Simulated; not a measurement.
# Twisted 2H-WTe2 alternating trilayer, 27.80° (117 atoms): geometry optimisation

Wanted: the relaxed structure of twisted 2H-WTe2 alternating trilayer, 27.80° (117 atoms) and its electronic structure.

Main program and level: unnamed code; Kohn-Sham DFT, PBE+D4, PAW (set soft_2, large core), plane waves.

## Step 1: Starting point

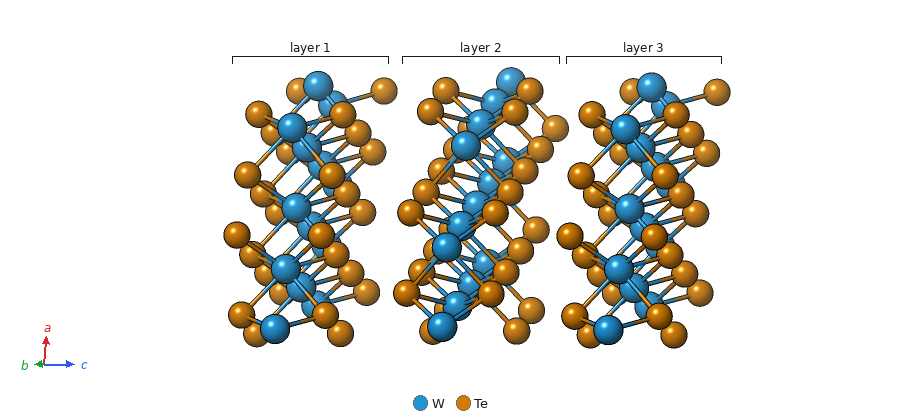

The starting structure, seen from the side, with the c axis across the page (tungsten blue, tellurium orange).

The cell holds 117 atoms: 39 W and 78 Te. Its edges and angles: a = 12.691 Å, b = 12.691 Å, c = 32.000 Å, α = 90.0°, β = 90.0°, γ = 120.0°. It derives from Te2W (2H-WTe2). 2H-WTe2 (a = 3.52 Å) under 2H-WTe2 (a = 3.52 Å), alternating trilayer, commensurate cell of 13 unit cells a layer, twist 27.80 deg; facing planes 3.66, 3.48 Å apart; 14 Å of vacuum; layers as built, displaced by a Gaussian of 0.01 Å. Regions: layer 1, 39 atoms (13 W and 26 Te); layer 2, 39 atoms (13 W and 26 Te); layer 3, 39 atoms (13 W and 26 Te). Vacuum lies along c.

What the set-up can't give: Sampling is at Γ alone, for a cell whose shortest periodic width is 11 Å. Spin–orbit coupling is left out, which matters for the levels of the heavy elements.

## Step 2: Single point at the start

The forces at the start show how far the geometry lies from a minimum of this functional.

File input.yaml:

```yaml
crystal:
  lattice:
    - [12.6915, 0.0, 0.0]
    - [-6.34575, 10.99116, 0.0]
    - [0.0, 0.0, 32.0]
  atoms:
    - { symbol: W, position: [0.13045, 0.17987, 0.27571] }
    - { symbol: Te, position: [0.17895, 0.05139, 0.33185] }
    - { symbol: Te, position: [0.17879, 0.05014, 0.21852] }
    - { symbol: W, position: [0.20477, 0.48697, 0.27573] }
    [... 107 atom lines left out ...]
    - { symbol: W, position: [0.97384, 0.56327, 0.72506] }
    - { symbol: Te, position: [0.02573, 0.43659, 0.7814] }
    - { symbol: Te, position: [0.02523, 0.43492, 0.6685] }
    - { symbol: W, position: [0.05099, 0.87059, 0.72484] }
    - { symbol: Te, position: [0.10231, 0.74376, 0.78175] }
    - { symbol: Te, position: [0.10156, 0.74379, 0.66811] }
kpoints:
  mp_grid: { grid: [1, 1, 1] }
hamiltonian:
  xc: pbe
  dispersion: d4
  pseudopotentials: { kind: paw, core: large }
scf:
  occupations: { method: fermi_dirac, width: 0.025 }
output:
  forces: true
  populations: true
  dos:
    method: { smearing: { sigma: 0.1 } }
    de: 0.1
    projected:
      site_lists:
        Te: [Te]
        W: [W]
        layer_1: [0, 1, 2, 3, 4, 5, 6, 7, 8, 9, 10, 11, 12, 13, 14, 15, 16, 17, 18, 19, 20, 21, 22, 23, 24, 25, 26, 27, 28, 29, 30, 31, 32, 33, 34, 35, 36, 37, 38]
        layer_2: [39, 40, 41, 42, 43, 44, 45, 46, 47, 48, 49, 50, 51, 52, 53, 54, 55, 56, 57, 58, 59, 60, 61, 62, 63, 64, 65, 66, 67, 68, 69, 70, 71, 72, 73, 74, 75, 76, 77]
        layer_3: [78, 79, 80, 81, 82, 83, 84, 85, 86, 87, 88, 89, 90, 91, 92, 93, 94, 95, 96, 97, 98, 99, 100, 101, 102, 103, 104, 105, 106, 107, 108, 109, 110, 111, 112, 113, 114, 115, 116]
  eigenvalues: true
```

Launch:

```console
$ dft run input.yaml --threads 8 --pin off --max-ram 15872MiB --backend cpu --events-out ev --progress --plain --runs-dir out
```

It took 72 s on 8 threads of Intel Xeon Platinum 8488C (Sapphire Rapids), shared host; peak memory 6.8 GiB.

The program notes that potentials were chosen by core size.

Read from the output:

```
free energy                                      : -790788.4685 eV
free energy per atom                             : -6758.8758 eV/atom
SCF cycles                                       : 16
r.m.s. force component                           : 0.1902 eV/Å
longest force                                    : 0.7142 eV/Å
Fermi energy                                     : 5.801 eV
gap (highest filled to lowest empty level) : 1.269 eV
spilling of the projection                       : 0.00894
```

The r.m.s. force component of 0.19 eV/Å sets the starting point.

Length of the force by element:

```tsv
element	coordination	atoms	mean length of the force (eV/Å)	spread	least	most
Te	all	78	0.264	0.126	0.058	0.569
W	all	39	0.351	0.177	0.0735	0.714
```

## Step 3: Relaxation

The atoms are relaxed in the fixed cell, aiming at the force tolerance of the input.

input.yaml, the sections that differ from step 2:

```yaml
output:
  forces: true
relax:
  f_tol: 0.03
  max_steps: 63
# crystal, kpoints, hamiltonian, scf: as in step 2
```

It took 2.5 min on 8 threads; peak memory 6.8 GiB.

The steps of the relaxation:

```tsv
step	energy less that of the first step (eV)	largest force component (eV/Å)
1	0.0000	0.6903
2	0.8744	1.2893
3	-0.4646	0.0601
4	-0.4731	0.0170
```

Relaxation step 2 was tried and not accepted.

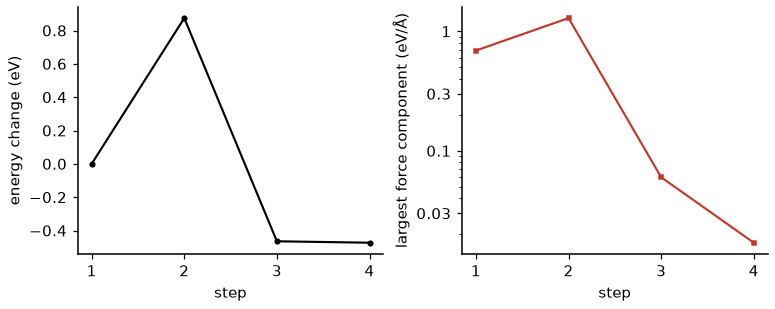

Energy and largest force along the relaxation.

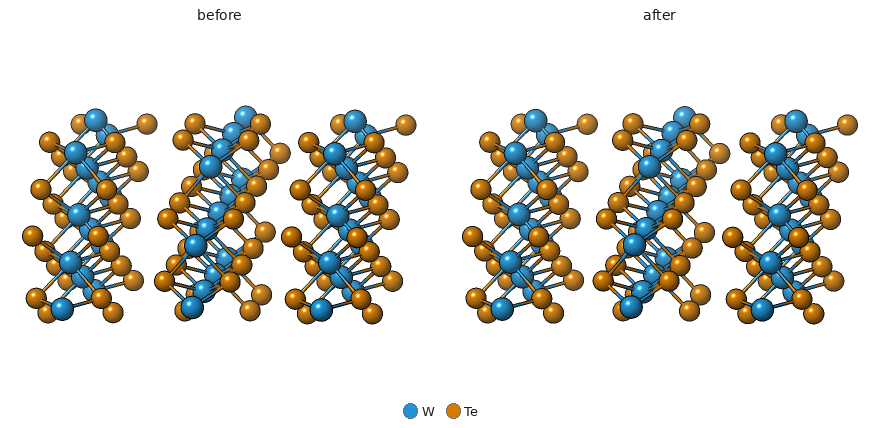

Before and after, at one scale.

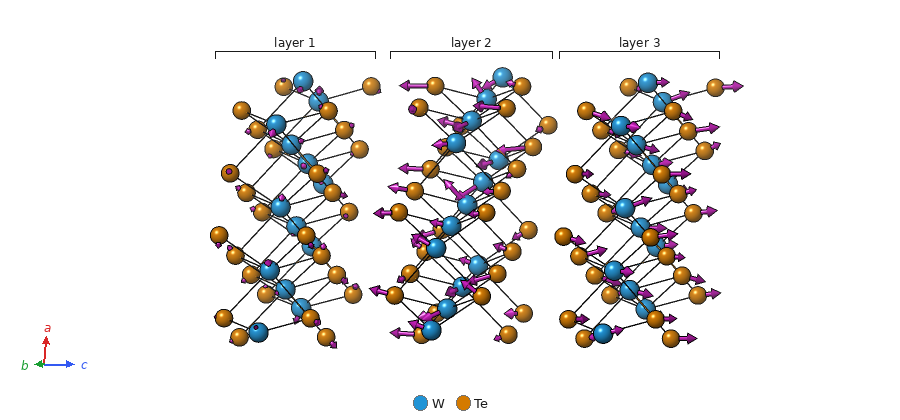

Displacements in the relaxation, exaggerated; the longest in the cell stands for 0.12 Å.

The atoms that moved most (Å):

```tsv
atom	dx	dy	dz	length
Te62	0.027	-0.031	-0.115	0.122
Te56	-0.026	0.021	-0.114	0.118
Te54	0.005	-0.007	-0.116	0.116
W73	0.059	0.051	-0.069	0.104
W64	-0.068	0.008	-0.078	0.104
Te48	0.010	-0.005	-0.100	0.101
Te44	-0.020	-0.020	-0.097	0.101
Te66	0.004	-0.001	-0.100	0.100
```

The relaxation changed the energy by -4.04 meV/atom, and atoms moved by 0.06 Å r.m.s., 0.12 Å at most.

## Step 4: Local order after relaxation

Bonds before and after, by the cutoffs listed below:

```tsv
pair	bonds before	bonds after	mean before (Å)	mean after (Å)	spread before (Å)	spread after (Å)
Te-W	234	234	2.723	2.727	0.016	0.003
```

Normalised to the volume that the atoms fill. g(r), total and by pair (bins of 0.2 Å):

```tsv
r (Å)	total	Te-Te	Te-W	W-W
2.70	5.15	0.00	11.55	0.00
2.90	0.00	0.00	0.00	0.00
3.10	0.00	0.00	0.00	0.00
3.30	0.00	0.00	0.00	0.00
3.50	4.63	7.05	0.00	13.38
3.70	0.58	1.20	0.00	0.45
3.90	0.17	0.39	0.00	0.00
4.10	0.13	0.28	0.00	0.00
4.30	0.20	0.22	0.23	0.00
4.50	1.94	0.25	4.10	0.00
4.70	0.07	0.17	0.00	0.00
4.90	0.11	0.25	0.00	0.00
5.10	1.59	3.57	0.00	0.00
5.30	0.12	0.23	0.04	0.00
5.50	0.25	0.19	0.38	0.00
5.70	2.60	0.20	5.64	0.00
5.90	0.26	0.17	0.41	0.00
6.10	1.79	2.51	0.36	4.62
6.30	0.26	0.20	0.37	0.00
6.50	0.25	0.17	0.38	0.00
6.70	0.22	0.18	0.31	0.00
6.90	0.23	0.11	0.35	0.24
7.10	2.10	3.61	0.30	3.23
7.30	0.35	0.43	0.25	0.49
7.50	1.78	0.46	3.36	0.70
7.70	0.35	0.43	0.22	0.57
7.90	0.99	1.78	0.33	0.52
```

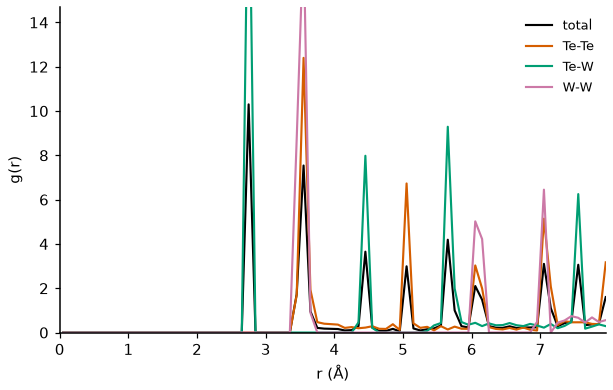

Pair distribution functions, with peaks cut at 14.

Bonds by pair of elements; cutoffs follow the first minimum of g(r), held within bounds set by covalent radii, and pairs that aren't listed don't count as bonded:

```tsv
pair A-B	cutoff (Å)	bonds	mean length (Å)	spread (Å)	shortest (Å)	B about A	A about B
Te-W	3.51	234	2.73	0.003	2.72	3	6
```

How many atoms have how many bonded neighbours:

```tsv
element	mean	3	6
Te	3	78	0
W	6	0	39
```

Bond angles, per cent of each kind in bins of 5°:

```tsv
angle (°)	Te-W-Te	W-Te-W
75–80	6.0	34.2
80–85	52.5	65.8
85–90	1.5	0.0
90–95	0.0	0.0
95–100	0.0	0.0
100–105	0.0	0.0
105–110	0.0	0.0
110–115	0.0	0.0
115–120	0.0	0.0
120–125	0.0	0.0
125–130	0.0	0.0
130–135	2.1	0.0
135–140	37.9	0.0
```

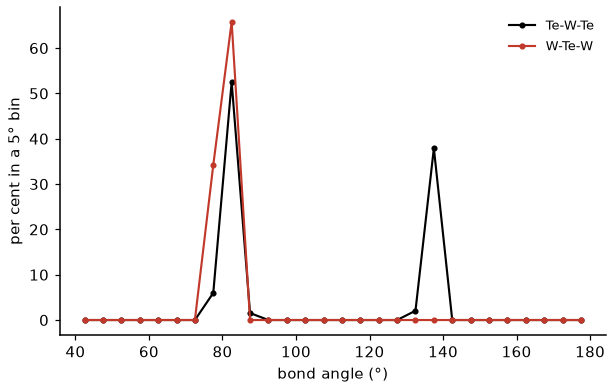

Distributions of the most common bond angles.

Bond angles (no mean is given where the spread exceeds 20°):

```tsv
angle	count	mean (°)	spread (°)
Te-W-Te	585	-	-
W-Te-W	234	80.4	0.9
```

By these cutoffs all Te atoms have 3 and all W atoms have 6 bonded neighbours.

## Step 5: Single point at the relaxed geometry

One more single point at the end of the walk gives the fuller output and checks the residual forces.

File input.yaml:

```yaml
crystal:
  lattice:
    - [12.6915, 0.0, 0.0]
    - [-6.34575, 10.99116, 0.0]
    - [0.0, 0.0, 32.0]
  atoms:
    - { symbol: W, position: [0.12731, 0.1783, 0.27528] }
    - { symbol: Te, position: [0.18092, 0.05111, 0.33197] }
    - { symbol: Te, position: [0.18, 0.05117, 0.21852] }
    - { symbol: W, position: [0.20419, 0.48729, 0.2753] }
    [... 107 atom lines left out ...]
    - { symbol: W, position: [0.97399, 0.5633, 0.72675] }
    - { symbol: Te, position: [0.02579, 0.43599, 0.7837] }
    - { symbol: Te, position: [0.02563, 0.43647, 0.66944] }
    - { symbol: W, position: [0.0521, 0.87155, 0.72653] }
    - { symbol: Te, position: [0.1025, 0.74316, 0.78345] }
    - { symbol: Te, position: [0.10155, 0.74182, 0.6697] }
kpoints:
  mp_grid: { grid: [1, 1, 1] }
hamiltonian:
  xc: pbe
  dispersion: d4
  pseudopotentials: { kind: paw, core: large }
scf:
  occupations: { method: fermi_dirac, width: 0.025 }
output:
  forces: true
  populations: intrinsic
  dos:
    method: { smearing: { sigma: 0.08 } }
    de: 0.1
    projected:
      site_lists:
        Te: [Te]
        W: [W]
        layer_1: [0, 1, 2, 3, 4, 5, 6, 7, 8, 9, 10, 11, 12, 13, 14, 15, 16, 17, 18, 19, 20, 21, 22, 23, 24, 25, 26, 27, 28, 29, 30, 31, 32, 33, 34, 35, 36, 37, 38]
        layer_2: [39, 40, 41, 42, 43, 44, 45, 46, 47, 48, 49, 50, 51, 52, 53, 54, 55, 56, 57, 58, 59, 60, 61, 62, 63, 64, 65, 66, 67, 68, 69, 70, 71, 72, 73, 74, 75, 76, 77]
        layer_3: [78, 79, 80, 81, 82, 83, 84, 85, 86, 87, 88, 89, 90, 91, 92, 93, 94, 95, 96, 97, 98, 99, 100, 101, 102, 103, 104, 105, 106, 107, 108, 109, 110, 111, 112, 113, 114, 115, 116]
  eigenvalues: true
  write_density: true
  write_potential: true
  volumetric_format: npy
```

Run time: 73 s. Hardware: 8 threads; peak memory 6.9 GiB.

The program notes that the exchange-correlation potential is rough where the density is thin.

Read from the output:

| Property | Result |
| --- | --- |
| free energy | -790788.9416 eV |
| free energy per atom | -6758.8798 eV/atom |
| SCF cycles | 16 |
| r.m.s. force component | 0.00405 eV/Å |
| longest force | 0.02059 eV/Å |
| Fermi energy | 5.774 eV |
| gap (highest filled to lowest empty level) | 1.303 eV |
| potential in mid-vacuum, over the Fermi level | 4.089 eV |
| potential 4.5 Å over the upper face | 4.088 eV |
| potential 4.5 Å under the lower face | 4.088 eV |

Intrinsic-atomic-orbital charges by element:

```tsv
element	coordination	atoms	mean charge (e)	spread	least	most
Te	all	78	0.0024	0.0021	-0.0018	0.0055
W	all	39	-0.0048	0.0025	-0.0128	-0.0026
```

By region:

```tsv
region	atoms	mean length of the force (eV/Å)	net charge (e)
layer 1	39	0.005	0
layer 2	39	0.008	0
layer 3	39	0.006	0
```

States in the cell by windows of 1 eV, zero at the Fermi level; the larger projections on atomic orbitals stand beside the total:

```tsv
from (eV)	to (eV)	total	Te p	W d	layer 2	layer 1	layer 3	Te s
-18	-14	0.0	0.0	0.0	0.0	0.0	0.0	0.0
-14	-13	6.0	0.1	0.0	2.0	2.0	2.0	3.8
-13	-12	48.4	3.4	1.2	17.3	15.5	15.5	36.3
-12	-11	100.0	3.6	10.3	31.9	34.0	34.0	84.2
-11	-10	1.6	0.0	0.3	0.7	0.4	0.4	1.3
-10	-7	0.0	0.0	0.0	0.0	0.0	0.0	0.0
-7	-6	40.6	27.9	5.2	13.3	13.5	13.5	1.3
-6	-5	65.2	46.0	14.2	21.3	21.7	21.7	2.1
-5	-4	88.7	50.2	26.3	30.3	28.6	28.6	6.4
-4	-3	86.3	55.5	27.4	30.8	27.2	27.2	1.4
-3	-2	132.8	76.7	48.8	42.1	44.1	44.1	3.4
-2	-1	102.8	44.1	53.7	32.4	34.2	34.2	1.9
-1	0	29.6	9.6	17.8	8.9	9.8	9.8	0.3
0	1	31.5	10.0	18.8	10.2	9.9	9.9	0.7
1	2	145.2	38.2	93.2	44.8	46.6	46.7	2.8
```

The curve was stored every 0.10 eV, coarse against its broadening of 0.08 eV, so these counts are rough.

The stored curve holds about 702 of the 1014 electrons; the rest, give or take the few that broadening carries across the Fermi level, lie in deeper levels below its range.

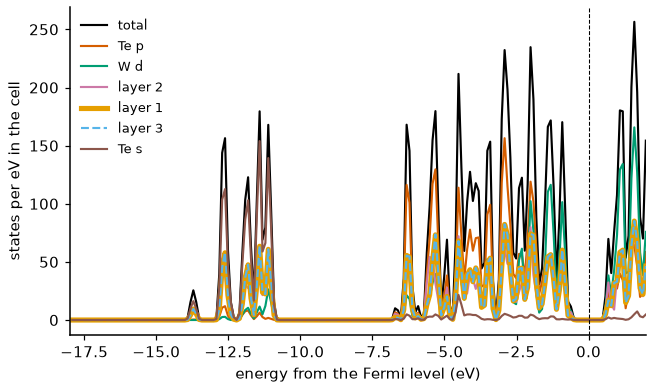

Total and projected density of states, with the broadening of the input.

The levels nearest the highest filled one (over half full), pooled over k-points and spins:

```tsv
level less the highest filled one (eV)	occupation
-0.233	2
-0.206	2
-0.200	2
-0.199	2
-0.188	2
0	2
1.30	0
1.31	0
1.32	0
1.35	0
1.35	0
1.36	0
```

Planar average of the electrostatic potential energy along the normal, with the Fermi level as zero, after a running mean with a triangular window 4 Å wide at its base:

```tsv
height (Å)	potential energy (eV)
0.0	4.09
1.3	4.09
2.5	4.09
3.9	3.99
5.0	2.35
6.4	-3.33
7.7	-8.21
8.9	-9.51
10.2	-7.46
11.4	-2.82
12.7	-0.69
14.1	-5.54
15.3	-8.83
16.6	-9.13
17.8	-6.34
19.1	-1.13
20.4	-2.00
21.6	-6.79
23.0	-9.41
24.1	-8.60
25.5	-4.30
26.8	1.68
28.0	3.91
29.3	4.08
30.5	4.09
31.9	4.09
```

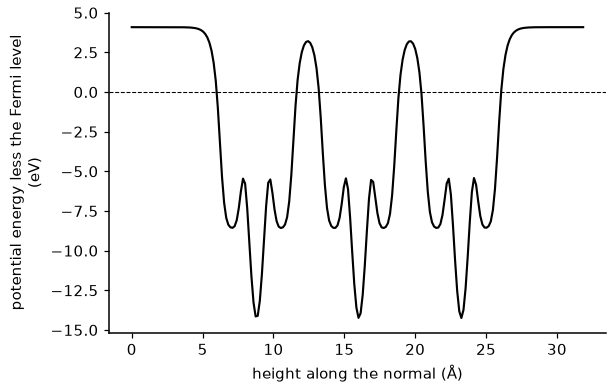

Planar average of the electrostatic potential energy; the dashed line is the Fermi level.

Mean intrinsic-atomic-orbital charges: Te +0.00, W -0.00 e. Charges this small depend on the projection, at times even in sign. The largest share in the top eV of filled states is W d (62 % of the projected weight), and in the lowest eV of empty states W d (68 % of the projected weight). The potential stands 4.73 eV above the highest filled level over the upper face and 4.73 eV under the lower one, a reading of the ionisation potential at this level on the run's k-points.

## Step 6: Results

```
energy change in the relaxation                  : -4.044 meV/atom
r.m.s. displacement                              : 0.06 Å
largest displacement                             : 0.122 Å
free energy per atom                             : -6758.8798 eV/atom
r.m.s. force component                           : 0.00405 eV/Å
gap (highest filled to lowest empty level) : 1.303 eV
potential in mid-vacuum, over the Fermi level    : 4.089 eV
wall time of the 3 DFT runs                      : 4.9 min
```

In words: Relaxation lowers the energy by 4.04 meV/atom and moves atoms by 0.06 Å r.m.s.; the r.m.s. force component goes from 0.19 to 0.0040 eV/Å, and the gap from 1.27 to 1.30 eV. By the final cutoffs no bond was broken or made. First to last step the energy falls by 0.473 eV; the largest move, 0.12 Å, is that of Te62. The Te-W bonds go from 2.723 Å (spread 0.016) to 2.727 Å (spread 0.003). With the cutoffs above, all Te atoms have 3 and all W atoms have 6 bonded neighbours. The highest filled and lowest empty levels differ by 1.30 eV at Γ alone; the mesh holds the band edges only if they fold onto it, so the gap at this level can be narrower or closed. The potential stands 4.73 eV above the highest filled level over the upper face and 4.73 eV under the lower one, a reading of the ionisation potential at this level on the run's k-points.

[Logs are printed without paths, hosts, clocks, repeated set-up lines and the standing remarks that a program may print on its own settings, such as how far it seeks lower states.]

[Hosts, paths, dates, database ids (printed as entryN), source tags and the programs' standing remarks are cut or masked in the printed files.]
